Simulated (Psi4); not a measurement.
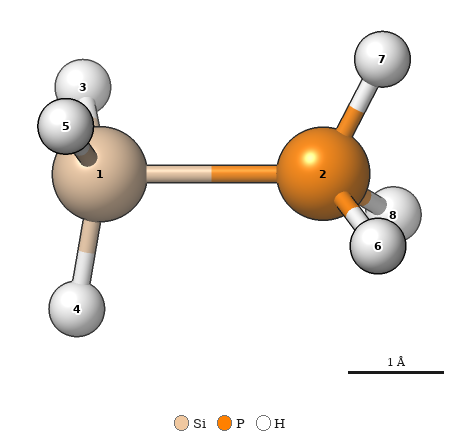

Figure 1. The structure as given in the input (ball-and-stick view, seen on its broad side; atoms are numbered from 1 in the order of the input). Bond lengths as drawn: H–P 1.38 Å, H–Si 1.46 Å and P–Si 2.36 Å.

## Property calculation of SiPH$_{6}$ (charge +1) (part 1 of 2)

SiPH$_{6}$, charge +1, SMILES [SiH3][PH3+], computed with B3LYP/aug-cc-pVQZ, RKS (Psi4 1.11).

The geometry comes from this level: GFN2-xTB.

**Input file (h6psi.py)**
```python
import psi4

psi4.set_memory('1600 MB')
psi4.set_num_threads(1)
psi4.core.set_output_file('psi4.out', False)

geom = psi4.geometry("""
1 1
Si    -0.470960     0.566370    -1.099950
P      0.365010    -0.443380     0.859200
H     -0.094330    -0.437370    -2.091670
H     -1.888550     0.663780    -0.763060
H      0.295360     1.809660    -1.096990
H      0.210770     0.229090     2.051630
H      1.715080    -0.712290     0.918170
H     -0.132380    -1.675860     1.222670
units angstrom
symmetry c1
""")

psi4.set_options({
    'basis': 'aug-cc-pVQZ',
    'reference': 'rks',
    'puream': True,
    'scf_type': 'df',
    'dft_radial_points': 99,
    'dft_spherical_points': 590,
})

result, w = psi4.energy("b3lyp", return_wfn=True)
psi4.oeprop(w, "DIPOLE", "QUADRUPOLE", "MULLIKEN_CHARGES", "LOWDIN_CHARGES")
print(f'total energy {result:.8f} hartree = {result * 27.211386:.5f} eV')
```

Run on 1 thread of AMD EPYC (Zen 5), 16 GiB of memory available, shared host.

Command:
```bash
python h6psi.py
```

**Output**
```
=> Loading Basis Set <=

    Name: AUG-CC-PVQZ
    Role: ORBITAL
    Keyword: BASIS

         ---------------------------------------------------------
                                   SCF
                              RKS Reference
                        1 Threads,   1525 MiB Core
         ---------------------------------------------------------

  ==> Geometry <==

    Molecular point group: c1
    Full point group: C1

    Geometry (in Angstrom), charge = 1, multiplicity = 1:

       Center              X                  Y                   Z               Mass
    ------------   -----------------  -----------------  -----------------  -----------------
         SI          -0.443828223737     0.535781305936    -1.039671961705    27.976926534650
         P            0.392141776263    -0.473968694064     0.919478038295    30.973761998420
         H           -0.067198223737    -0.467958694064    -2.031391961705     1.007825032230
         H           -1.861418223737     0.633191305936    -0.702781961705     1.007825032230
         H            0.322491776263     1.779071305936    -1.036711961705     1.007825032230
         H            0.237901776263     0.198501305936     2.111908038295     1.007825032230
         H            1.742211776263    -0.742878694064     0.978448038295     1.007825032230
         H           -0.105248223737    -1.706448694064     1.282948038295     1.007825032230

  Running in c1 symmetry.

  Rotational constants: A =      1.57388  B =      0.16325  C =      0.16324 [cm^-1]
  Rotational constants: A =  47183.68242  B =   4893.97880  C =   4893.79277 [MHz]
  Nuclear repulsion =   97.140784448288514

  Charge       = 1
  Multiplicity = 1
  Electrons    = 34
  Nalpha       = 17
  Nbeta        = 17

  ==> Algorithm <==

  SCF Algorithm Type is DF.
  DIIS enabled.
  MOM disabled.
  Fractional occupation disabled.
  Guess Type is SAD.
  Energy threshold   = 1.00e-06
  Density threshold  = 1.00e-06
  Integral threshold = 1.00e-12

  ==> Primary Basis <==

  Basis Set: AUG-CC-PVQZ
    Blend: AUG-CC-PVQZ
    Number of shells: 128
    Number of basis functions: 444
    Number of Cartesian functions: 548
    Spherical Harmonics?: true
    Max angular momentum: 4

  ==> DFT Potential <==

   => LibXC <=

    Version 7.1.2

   => Composite Functional: B3LYP <=

    B3LYP Hyb-GGA Exchange-Correlation Functional

    Deriv               =              1
    GGA                 =           TRUE
    Meta                =          FALSE

    Exchange Hybrid     =           TRUE
    MP2 Hybrid          =          FALSE

   => Exchange Functionals <=

    0.0800   Slater exchange
    0.7200         Becke 88

   => Exact (HF) Exchange <=

    0.2000               HF

   => Correlation Functionals <=

    0.1900   Vosko, Wilk & Nusair (VWN5_RPA)
    0.8100   Lee, Yang & Parr

   => LibXC Density Thresholds  <==

    XC_HYB_GGA_XC_B3LYP:  1.00E-15

   => Molecular Quadrature <=

    Radial Scheme          =       TREUTLER
    Pruning Scheme         =           NONE
    Nuclear Scheme         =       TREUTLER

    Blocking Scheme        =         OCTREE
    BS radius alpha        =              1
    Pruning alpha          =              1
    Radial Points          =             99
    Spherical Points       =            590
    Total Points           =         450067
    Total Blocks           =           3256
    Max Points             =            256
    Max Functions          =            434
    Weights Tolerance      =       1.00E-15

   => Loading Basis Set <=

    Name: (AUG-CC-PVQZ AUX)
    Role: JKFIT
    Keyword: DF_BASIS_SCF

  ==> Integral Setup <==

  ==> DiskDFJK: Density-Fitted J/K Matrices <==

    J tasked:                  Yes
    K tasked:                  Yes
    wK tasked:                  No
    Integrals threads:           1
    Memory [MiB]:              622
    Algorithm:                Disk
    Integral Cache:           NONE
    Schwarz Cutoff:          1E-12
    Fitting Condition:       1E-10

   => Auxiliary Basis Set <=

  Basis Set: (AUG-CC-PVQZ AUX)
    Blend: AUG-CC-PVQZ-JKFIT
    Number of shells: 200
    Number of basis functions: 824
    Number of Cartesian functions: 1100
    Spherical Harmonics?: true
    Max angular momentum: 5

  Cached 10.0% of DFT collocation blocks in 0.455 [GiB].

  Minimum eigenvalue in the overlap matrix is 4.5810226968E-06.
  Reciprocal condition number of the overlap matrix is 3.5132003165E-07.
    Using symmetric orthogonalization.

  ==> Pre-Iterations <==

  SCF Guess: Superposition of Atomic Densities via on-the-fly atomic UHF (no occupation information).

   -------------------------
    Irrep   Nso     Nmo
   -------------------------
     A        444     444
   -------------------------
    Total     444     444
   -------------------------

  ==> Iterations <==

                           Total Energy        Delta E     RMS |[F,P]|

   @DF-RKS iter SAD:  -634.15217350878470   -6.34152e+02   0.00000e+00
   @DF-RKS iter   1:  -634.21118484692431   -5.90113e-02   6.88465e-04 ADIIS/DIIS
   @DF-RKS iter   2:  -634.23730860174362   -2.61238e-02   3.85379e-04 ADIIS/DIIS
   @DF-RKS iter   3:  -634.24955035288053   -1.22418e-02   5.64539e-05 DIIS
   @DF-RKS iter   4:  -634.24994962793505   -3.99275e-04   1.43809e-05 DIIS
   @DF-RKS iter   5:  -634.24997508934428   -2.54614e-05   1.67356e-06 DIIS
   @DF-RKS iter   6:  -634.24997537128365   -2.81939e-07   3.67263e-07 DIIS
  Energy and wave function converged.

  ==> Post-Iterations <==

   Electrons on quadrature grid:
      Ntotal   =   34.0000000183 ; deviation = 1.832e-08

    Orbital Energies [Eh]
    ---------------------

    Doubly Occupied:

       1A    -77.353077     2A    -66.365971     3A     -6.818349
       4A     -5.511562     5A     -4.980380     6A     -4.980379
       7A     -4.978505     8A     -3.874116     9A     -3.868444
      10A     -3.868436    11A     -0.912134    12A     -0.755792
      13A     -0.642828    14A     -0.642796    15A     -0.569746
      16A     -0.568112    17A     -0.568037

    Virtual:

      18A     -0.223587    19A     -0.211640    20A     -0.211549
      21A     -0.182461    22A     -0.157306    23A     -0.157290
      24A     -0.147174    25A     -0.110697    26A     -0.110682
      27A     -0.103591    28A     -0.080385    29A     -0.080342
      30A     -0.077265    31A     -0.077177    32A     -0.068845
      33A     -0.051989    34A     -0.040971    35A     -0.040963
      36A     -0.031002    37A     -0.025925    38A     -0.025830
      39A     -0.012686    40A      0.002173    41A      0.002206
      42A      0.007305    43A      0.018492    44A      0.019798
      45A      0.019922    46A      0.026767    47A      0.026839
      48A      0.030481    49A      0.034672    50A      0.048129
      51A      0.048220    52A      0.064503    53A      0.064643
      54A      0.069777    55A      0.077695    56A      0.077851
      57A      0.084454    58A      0.090770    59A      0.104657
      60A      0.104938    61A      0.108038    62A      0.132531
      63A      0.136077    64A      0.136339    65A      0.165146
      66A      0.165175    67A      0.170917    68A      0.175041
      69A      0.178980    70A      0.190974    71A      0.191009
      72A      0.203593    73A      0.203638    74A      0.214337
      75A      0.214713    76A      0.214828    77A      0.225667
      78A      0.225949    79A      0.232371    80A      0.239969
      81A      0.240123    82A      0.257717    83A      0.271267
      84A      0.271356    85A      0.280177    86A      0.280195
      87A      0.294690    88A      0.310819    89A      0.311537
      90A      0.311850    91A      0.313805    92A      0.337361
      93A      0.337608    94A      0.377541    95A      0.391922
      96A      0.392276    97A      0.397456    98A      0.434679
      99A      0.442019   100A      0.458708   101A      0.458833
     102A      0.462782   103A      0.476213   104A      0.476512
     105A      0.484547   106A      0.485145   107A      0.492189
     108A      0.515536   109A      0.527611   110A      0.527718
     111A      0.541834   112A      0.560254   113A      0.560614
     114A      0.575279   115A      0.581921   116A      0.599459
     117A      0.599820   118A      0.607049   119A      0.607068
     120A      0.620050   121A      0.620369   122A      0.626286
     123A      0.646729   124A      0.647410   125A      0.657713
     126A      0.657772   127A      0.668469   128A      0.669005
     129A      0.674834   130A      0.686191   131A      0.686389
     132A      0.690088   133A      0.721090   134A      0.721607
     135A      0.721846   136A      0.731615   137A      0.745308
     138A      0.745590   139A      0.752162   140A      0.752250
     141A      0.775496   142A      0.791446   143A      0.804151
     144A      0.814138   145A      0.814460   146A      0.830178
     147A      0.855805   148A      0.856229   149A      0.874597
     150A      0.874655   151A      0.890894   152A      0.914270
     153A      0.921543   154A      0.922170   155A      0.946321
     156A      0.977062   157A      0.989327   158A      0.989725
     159A      1.038823   160A      1.039509   161A      1.042616
     162A      1.054953   163A      1.084344   164A      1.084565
     165A      1.117180   166A      1.135523   167A      1.135777
     168A      1.149608   169A      1.176643   170A      1.176726
     171A      1.195639   172A      1.212423   173A      1.212695
     174A      1.220591   175A      1.233695   176A      1.243279
     177A      1.243450   178A      1.283063   179A      1.313913
     180A      1.313989   181A      1.329726   182A      1.330073
     183A      1.335082   184A      1.341805   185A      1.341968
     186A      1.366793   187A      1.366946   188A      1.405885
     189A      1.406354   190A      1.414628   191A      1.415561
     192A      1.443096   193A      1.472537   194A      1.473507
     195A      1.507307   196A      1.507613   197A      1.518123
     198A      1.519268   199A      1.532559   200A      1.540160
     201A      1.584927   202A      1.615866   203A      1.616365
     204A      1.637231   205A      1.637379   206A      1.690279
     207A      1.691215   208A      1.695447   209A      1.696483
     210A      1.710154   211A      1.710252   212A      1.714674
     213A      1.734388   214A      1.750530   215A      1.751066
     216A      1.752410   217A      1.763242   218A      1.763788
     219A      1.788129   220A      1.788644   221A      1.818462
     222A      1.827108   223A      1.863245   224A      1.863324
     225A      1.895767   226A      1.905507   227A      1.906098
     228A      1.922621   229A      1.923108   230A      1.924905
     231A      1.929675   232A      1.960449   233A      1.960868
     234A      1.983787   235A      1.984128   236A      1.989546
     237A      2.004078   238A      2.041787   239A      2.043050
     240A      2.047067   241A      2.081517   242A      2.112562
```

Time and hardware: the Psi4 run behind this (8 atoms in its input) took 73 s on one thread of AMD EPYC 9R45 (Zen 5). The machine was shared with other jobs, which can slow a run.
